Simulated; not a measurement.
# States layer by layer in C/Ir(111)

The density of states of C/Ir(111), projected onto the atoms of each layer (PBE, 6 × 6 k-points in the plane). Symbols along the top name the layers, the dashed line is the Fermi level. The brightest or darkest 1 % of values share one colour.

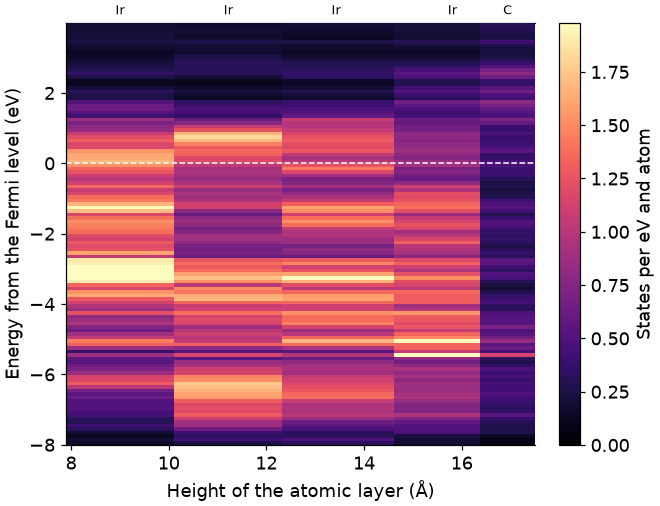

Within 1 eV of the Fermi level the Ir layer at 9.0 Å has the most states, 1.28 per eV and atom, and the C layer at 16.9 Å the fewest, 0.37. There is one C atom to 12.8 Å² of surface. C sits on the upper face alone, in fcc hollows; whether it would rather sit elsewhere isn't told here. The lower face is bare. Spin–orbit coupling is left out.

Values given without a source come from calculations.

Run time: 5.6 min on 4 threads of Arm Neoverse V1, shared host (relaxation of atoms and DOS, PBE, Ir8C, 18 atoms, k-mesh 6×6×1, cutoff 420 eV).
